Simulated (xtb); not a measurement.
Frequency calculation of WHO₄ (charge −1)

- system: WHO₄, charge −1, SMILES [O]=[W-](=[O])(=[O])[OH]
- method: GFN2-xTB (xtb 6.7.1)

The geometry was optimised with GFN2-xTB.

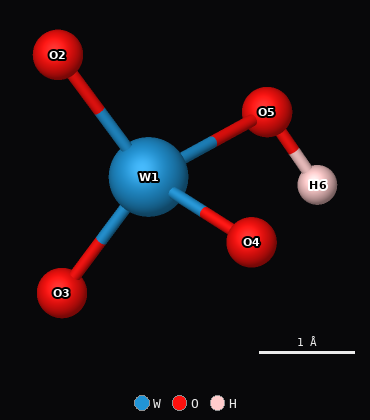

*The structure (ball-and-stick view, seen at a tilt; atoms are numbered from 1 in the order of the input). Sticks mark near contacts.*

## Input file (struc.tmol)
```
$coord
      0.378531040024      0.645020218119      0.657114465316  w
      0.335672051517      0.649385485466      3.903210413153  o
      3.358100015244      0.425339556131     -0.624497792405  o
     -1.293120689820      3.084845617623     -0.693132645251  o
     -1.408129421765     -2.480038771436     -0.705982782899  o
     -1.371052995200     -2.324552105902     -2.536711657914  h
$end
```

## File xcontrol
```
$chrg -1
$spin 0
$symmetry
   desy=0.1
$end
```

Command:
```bash
xtb struc.tmol -I xcontrol --gfn 2 --hess > struc.out
```

## Log
```
* xtb version 6.7.1
   ID    Z sym.   atoms
    1   74 w      1
    2    8 o      2-5
    3    1 h      6

           -------------------------------------------------
          |                Calculation Setup                |
           -------------------------------------------------

          program call               : xtb struc.tmol -I xcontrol --gfn 2 --hess
          coordinate file            : struc.tmol
          omp threads                :                     1

           -------------------------------------------------
          |                 G F N 2 - x T B                 |
           -------------------------------------------------

      * Hamiltonian:
        H0-scaling (s, p, d)           1.850000    2.230000    2.230000
        zeta-weighting                 0.500000
      * Dispersion:
        s8                             2.700000
        a1                             0.520000
        a2                             5.000000
        s9                             5.000000
      * Repulsion:
        kExp                           1.500000    1.000000
        rExp                           1.000000
      * Coulomb:
        alpha                          2.000000
        third order                    shell-resolved
        anisotropic                    true
        a3                             3.000000
        a5                             4.000000
        cn-shift                       1.200000
        cn-exp                         4.000000
        max-rad                        5.000000

          ...................................................
          :                      SETUP                      :
          :.................................................:
          :  # basis functions                  27          :
          :  # atomic orbitals                  26          :
          :  # shells                           12          :
          :  # electrons                        32          :
          :  max. iterations                   250          :
          :  Hamiltonian                  GFN2-xTB          :
          :  restarted?                      false          :
          :  GBSA solvation                  false          :
          :  PC potential                    false          :
          :  electronic temp.          300.0000000     K    :
          :  accuracy                    1.0000000          :
          :  -> integral cutoff          0.2500000E+02      :
          :  -> integral neglect         0.1000000E-07      :
          :  -> SCF convergence          0.1000000E-05 Eh   :
          :  -> wf. convergence          0.1000000E-03 e    :
          :  Broyden damping             0.4000000          :
          :  net charge                         -1          :
          :  unpaired electrons                  0          :
          ...................................................

 iter      E             dE          RMSdq      gap      omega  full diag
   1     -7.9912687 -0.799127E+01  0.273E+01    1.85       0.0  T
   2    -11.9576338 -0.396637E+01  0.292E+01   15.93       1.0  T
   3    -16.1044511 -0.414682E+01  0.204E+01   10.49       1.0  T
   4    -17.0478092 -0.943358E+00  0.173E+01    8.94       1.0  T
   5    -19.0442316 -0.199642E+01  0.933E+00    5.82       1.0  T
   6    -18.6177374  0.426494E+00  0.120E+01    3.11       1.0  T
   7    -18.7170444 -0.993070E-01  0.923E+00    3.42       1.0  T
   8    -19.5507958 -0.833751E+00  0.554E+00    4.91       1.0  T
   9    -18.1437858  0.140701E+01  0.111E+01    7.44       1.0  T
  10    -19.5599254 -0.141614E+01  0.129E+00    4.39       1.0  T
  11    -19.5831585 -0.232331E-01  0.142E+00    4.62       1.0  T
  12    -19.5778460  0.531249E-02  0.184E+00    4.83       1.0  T
  13    -19.5748759  0.297010E-02  0.126E+00    4.85       1.0  T
  14    -19.5829523 -0.807631E-02  0.963E-01    4.77       1.0  T
  15    -19.5813680  0.158430E-02  0.113E+00    4.70       1.0  T
  16    -19.5855197 -0.415176E-02  0.622E-01    4.80       1.0  T
  17    -19.5848027  0.716996E-03  0.598E-01    4.83       1.0  T
  18    -19.5857805 -0.977743E-03  0.203E-01    4.84       1.0  T
  19    -19.5862803 -0.499827E-03  0.891E-02    4.77       1.0  T
  20    -19.5863425 -0.621850E-04  0.614E-02    4.78       1.0  T
  21    -19.5863627 -0.202220E-04  0.385E-02    4.79       1.1  T
  22    -19.5863649 -0.221465E-05  0.895E-03    4.79       4.6  T
  23    -19.5863656 -0.659925E-06  0.622E-04    4.79      65.6  T
  24    -19.5863656  0.739462E-09  0.628E-04    4.79      65.0  T

   *** convergence criteria satisfied after 24 iterations ***

         #    Occupation            Energy/Eh            Energy/eV
      -------------------------------------------------------------
         1        2.0000           -0.5781099             -15.7312
       ...           ...                  ...                  ...
        10        2.0000           -0.2471125              -6.7243
        11        2.0000           -0.2401345              -6.5344
        12        2.0000           -0.2276428              -6.1945
        13        2.0000           -0.2249198              -6.1204
        14        2.0000           -0.2123177              -5.7775
        15        2.0000           -0.2118187              -5.7639
        16        2.0000           -0.2041257              -5.5545 (HOMO)
        17                         -0.0280716              -0.7639 (LUMO)
        18                         -0.0223467              -0.6081
        19                         -0.0037667              -0.1025
        20                          0.0848056               2.3077
        21                          0.0876891               2.3861
       ...                                ...                  ...
        26                          0.7630023              20.7623
      -------------------------------------------------------------
                  HL-Gap            0.1760541 Eh            4.7907 eV
             Fermi-level           -0.1160986 Eh           -3.1592 eV

 SCC (total)                   0 d,  0 h,  0 min,  0.016 sec
 SCC setup                      ...        0 min,  0.000 sec (  0.709%)
 Dispersion                     ...        0 min,  0.000 sec (  2.301%)
 classical contributions        ...        0 min,  0.000 sec (  0.102%)
 integral evaluation            ...        0 min,  0.002 sec ( 11.553%)
 iterations                     ...        0 min,  0.011 sec ( 66.280%)
 molecular gradient             ...        0 min,  0.003 sec ( 16.776%)
 printout                       ...        0 min,  0.000 sec (  2.206%)

         :::::::::::::::::::::::::::::::::::::::::::::::::::::
         ::                     SUMMARY                     ::
         :::::::::::::::::::::::::::::::::::::::::::::::::::::
         :: total energy             -19.520676223414 Eh    ::
         :: gradient norm              0.000151492714 Eh/a0 ::
         :: HOMO-LUMO gap              4.790675875418 eV    ::
         ::.................................................::
         :: SCC energy               -19.586364477395 Eh    ::
         :: -> isotropic ES            0.194776699395 Eh    ::
         :: -> anisotropic ES          0.001086144178 Eh    ::
         :: -> anisotropic XC         -0.000759796433 Eh    ::
         :: -> dispersion             -0.004240918026 Eh    ::
         :: repulsion energy           0.065688253981 Eh    ::
         :: add. restraining           0.000000000000 Eh    ::
         :: total charge              -1.000000000000 e     ::
         :::::::::::::::::::::::::::::::::::::::::::::::::::::

           -------------------------------------------------
          |                Numerical Hessian                |
           -------------------------------------------------
step length          :   0.00500
SCC accuracy         :   0.30000
Hessian scale factor :   1.00000
frozen atoms in %    :   0.00000    0
RMS gradient         :   0.00015
estimated CPU  time      0.00 min

writing file <hessian>.

 projected vibrational frequencies (cm⁻¹)
eigval :       -0.00    -0.00     0.00     0.00     0.00     0.00
eigval :      -42.85   163.48   203.29   248.19   270.13   272.77
eigval :      319.24   488.67   726.86   736.93   743.53  3426.34
           -------------------------------------------------
          |                Property Printout                |
           -------------------------------------------------

    * Orbital Energies and Occupations

         #    Occupation            Energy/Eh            Energy/eV
      -------------------------------------------------------------
         1        2.0000           -0.5781121             -15.7312
       ...           ...                  ...                  ...
         4        2.0000           -0.4810567             -13.0902
         5        2.0000           -0.3955029             -10.7622
         6        2.0000           -0.3109696              -8.4619
         7        2.0000           -0.3040278              -8.2730
         8        2.0000           -0.2641515              -7.1879
         9        2.0000           -0.2478193              -6.7435
        10        2.0000           -0.2471121              -6.7243
        11        2.0000           -0.2401334              -6.5344
        12        2.0000           -0.2276420              -6.1945
        13        2.0000           -0.2249191              -6.1204
        14        2.0000           -0.2123165              -5.7774
        15        2.0000           -0.2118171              -5.7638
        16        2.0000           -0.2041242              -5.5545 (HOMO)
        17                         -0.0280725              -0.7639 (LUMO)
        18                         -0.0223481              -0.6081
        19                         -0.0037682              -0.1025
        20                          0.0848038               2.3076
        21                          0.0876877               2.3861
        22                          0.1521685               4.1407
        23                          0.3787077              10.3052
        24                          0.5246917              14.2776
        25                          0.5731476              15.5961
        26                          0.7629973              20.7622
      -------------------------------------------------------------
                  HL-Gap            0.1760517 Eh            4.7906 eV
             Fermi-level           -0.1160983 Eh           -3.1592 eV

     #   Z          covCN         q      C6AA      α(0)
     1  74 w        3.311     1.152   382.119    43.114
     2   8 o        0.830    -0.629    26.860     6.948
     3   8 o        0.830    -0.640    27.139     6.984
     4   8 o        0.830    -0.640    27.150     6.985
     5   8 o        1.610    -0.544    23.879     6.595
     6   1 h        0.819     0.301     0.715     1.327

 Mol. C6AA /au·bohr⁶  :       1614.822670
 Mol. C8AA /au·bohr⁸  :     114516.983690
 Mol. α(0) /au        :         71.952485

Wiberg/Mayer (AO) data.
largest (>0.10) Wiberg bond orders for each atom

 ---------------------------------------------------------------------------
     #   Z sym  total        # sym  WBO       # sym  WBO       # sym  WBO
 ---------------------------------------------------------------------------
     1  74 w    6.827 --     2 o    1.929     4 o    1.914     3 o    1.914
                             5 o    1.002
     2   8 o    2.197 --     1 w    1.929     4 o    0.101     3 o    0.101
     3   8 o    2.188 --     1 w    1.914     2 o    0.101     4 o    0.101
     4   8 o    2.188 --     1 w    1.914     2 o    0.101     3 o    0.101
     5   8 o    2.041 --     1 w    1.002     6 h    0.836
     6   1 h    0.909 --     5 o    0.836
 ---------------------------------------------------------------------------

Topologies differ in total number of bonds
Writing topology from bond orders to xtbtopo.mol

molecular dipole:
                 x           y           z       tot (Debye)
 q only:       -0.744      -1.265      -1.235
   full:       -0.921      -1.569      -1.444       5.905
Refinement of some symmetry elements was terminated before convergence was reached.
Some symmetry elements may remain unidentified.
Molecule has the following symmetry elements: (sigma)
It seems to be the Cs point group
molecular quadrupole (traceless):
                xx          xy          yy          xz          yz          zz
 q only:       -0.862       1.269       0.628       1.107       1.887       0.233
  q+dip:       -0.754       0.325      -0.405       1.012       1.705       1.159
   full:       -0.945       0.516      -0.360       1.058       1.760       1.305

           -------------------------------------------------
          |               Frequency Printout                |
           -------------------------------------------------
 projected vibrational frequencies (cm⁻¹)
eigval :       -0.00    -0.00     0.00     0.00     0.00     0.00
eigval :      -42.85   163.48   203.29   248.19   270.13   272.77
eigval :      319.24   488.67   726.86   736.93   743.53  3426.34
 reduced masses (amu)
   1: 71.95   2:129.12   3: 84.98   4:107.41   5: 39.43   6: 34.91   7:  7.80   8: 26.32
   9: 39.30  10: 37.74  11: 22.70  12: 17.65  13: 33.36  14:  6.27  15: 18.68  16: 33.08
  17: 34.00  18:  1.85
 IR intensities (km·mol⁻¹)
   1:  2.95   2:  6.29   3:  2.06   4:  5.80   5:  0.77   6:  1.46   7: 67.88   8: 29.13
   9:102.52  10:142.94  11: 25.80  12: 27.58  13: 88.34  14:173.82  15: 25.75  16:148.54
  17:152.05  18: 19.92
 Raman intensities (Ä⁴*amu⁻¹)
   1:  0.00   2:  0.00   3:  0.00   4:  0.00   5:  0.00   6:  0.00   7:  0.00   8:  0.00
   9:  0.00  10:  0.00  11:  0.00  12:  0.00  13:  0.00  14:  0.00  15:  0.00  16:  0.00
  17:  0.00  18:  0.00
 output can be read by thermo (or use thermo option).
 writing <g98.out> molden fake output.
 recommended (thermochemical) frequency scaling factor: 1.0
           -------------------------------------------------
          |             Thermodynamic Functions             |
           -------------------------------------------------

cs  symmetry found (for desy threshold:  0.10E+00) used in thermo

          ...................................................
          :                      SETUP                      :
          :.................................................:
          :  # frequencies                          11      :
          :  # imaginary freq.                       1      :
          :  linear?                             false      :
          :  only rotor calc.                    false      :
          :  symmetry                               cs      :
          :  rotational number                       1      :
          :  scaling factor                  1.0000000      :
          :  rotor cutoff                   50.0000000 cm⁻¹ :
          :  imag. cutoff                  -20.0000000 cm⁻¹ :
          :.................................................:

    mode    ω/cm⁻¹     T·S(HO)/kcal·mol⁻¹    T·S(FR)/kcal·mol⁻¹   T·S(vib)
   ------------------------------------------------------------------------
       1    163.48    -0.74811 ( 99.13%)    -0.70539 (  0.87%)    -0.74774
       2    203.29    -0.62705 ( 99.64%)    -0.64087 (  0.36%)    -0.62710
       3    248.19    -0.51978 ( 99.84%)    -0.58177 (  0.16%)    -0.51989
       4    270.13    -0.47567 ( 99.88%)    -0.55670 (  0.12%)    -0.47576
       5    272.77    -0.47066 ( 99.89%)    -0.55382 (  0.11%)    -0.47075
   ------------------------------------------------------------------------

   temp. (K)  partition function   enthalpy   heat capacity  entropy
                                   cal/mol     cal/K/mol   cal/K/mol   J/K/mol
 298.15  VIB   12.1                 2199.861     14.125     12.331
         ROT  0.130E+06              888.752      2.981     26.375
         INT  0.157E+07             3088.613     17.106     38.706
         TR   0.380E+28             1481.254      4.968     42.416
         TOT                        4569.8673    22.0744    81.1225   339.4164

       T/K    H(0)-H(T)+PV         H(T)/Eh          T*S/Eh         G(T)/Eh
   ------------------------------------------------------------------------
    298.15    0.728255E-02    0.245953E-01    0.385439E-01   -0.139486E-01
   ------------------------------------------------------------------------

         :::::::::::::::::::::::::::::::::::::::::::::::::::::
         ::                  THERMODYNAMIC                  ::
         :::::::::::::::::::::::::::::::::::::::::::::::::::::
         :: total free energy         -19.534624841353 Eh   ::
         ::.................................................::
         :: total energy              -19.520676225718 Eh   ::
         :: zero point energy           0.017312741764 Eh   ::
         :: G(RRHO) w/o ZPVE           -0.031261357399 Eh   ::
         :: G(RRHO) contrib.           -0.013948615635 Eh   ::
         :::::::::::::::::::::::::::::::::::::::::::::::::::::
imag cut-off (cm-1) :    5.00
 found            1  significant imaginary frequency
 writing imag mode distorted coords to xtbhess.coord
 for further optimization.

           -------------------------------------------------
          | TOTAL ENERGY              -19.520676225718 Eh   |
          | TOTAL ENTHALPY            -19.496080936880 Eh   |
          | TOTAL FREE ENERGY         -19.534624841353 Eh   |
          | GRADIENT NORM               0.000150552001 Eh/α |
          | HOMO-LUMO GAP               4.790610198821 eV   |
           -------------------------------------------------

------------------------------------------------------------------------
------------------------------------------------------------------------
 total:
 *  cpu-time:     0 d,  0 h,  0 min,  0.231 sec
 * ratio c/w:     0.999 speedup
 SCF:
 *  cpu-time:     0 d,  0 h,  0 min,  0.016 sec
 * ratio c/w:     1.000 speedup
 analytical hessian:
 *  cpu-time:     0 d,  0 h,  0 min,  0.184 sec
 * ratio c/w:     1.000 speedup
```

## Standard error
```
normal termination of xtb
```

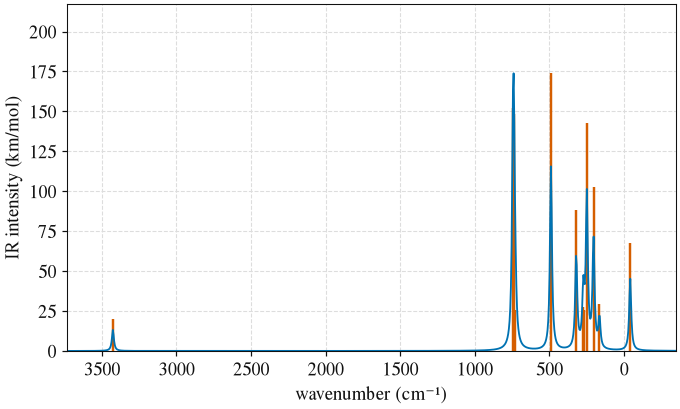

*Harmonic infrared spectrum, unscaled: sticks (degenerate modes added up, dark ones marked on the axis) with a Lorentzian envelope of 16 cm⁻¹ full width, scaled to the tallest stick; imaginary modes are drawn at negative wavenumbers.*

12 modes from 43i to 3426 cm⁻¹, 1 imaginary beyond 8i (43i cm⁻¹): not a clean minimum; so soft a mode can be a shallow saddle, an incomplete relaxation or noise of the force constants. The strongest line is at 489 cm⁻¹ (174 km/mol). All modes, in cm⁻¹ (km/mol): 43i (68), 163 (29), 203 (103), 248 (143), 270 (26), 273 (28), 319 (88), 489 (174), 727 (26), 737 (149), 744 (152), 3426 (19.9).

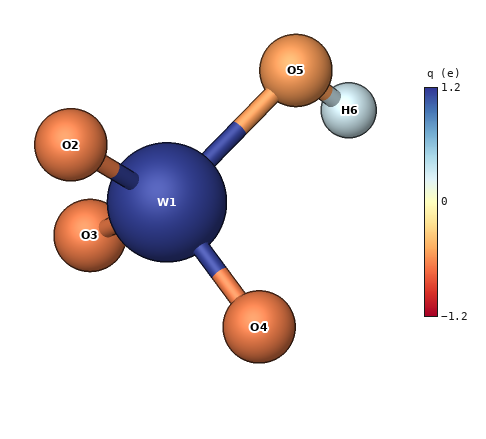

*Mulliken charges, as the colour of each atom (ball-and-stick view, seen at a tilt; atoms are numbered from 1 in the order of the input).*

By element: W +1.15, O −0.64 to −0.54 and H +0.30 e.

## Summary

| quantity | value |
| --- | --- |
| outcome | converged |
| electrons treated | 32 |
| total energy | −19.520676 hartree |
| dispersion energy | −0.004241 hartree |
| basis functions | 27 |
| HOMO | −5.55 eV |
| LUMO | −0.76 eV |
| zero-point energy | 0.017313 hartree |
| wavenumbers, lowest and highest | 43i and 3426 cm⁻¹ |
| hardware | 1 thread of Intel Xeon @ 2.70GHz, 189 GiB of memory available, shared host |
| peak memory | 0.072 GiB |

## Remarks

Settings chosen away from the usual ones: method = gfn2-xtb; task = frequencies; x = {"symmetry_threshold": 0.1}; geo = {"prev": "A"}.
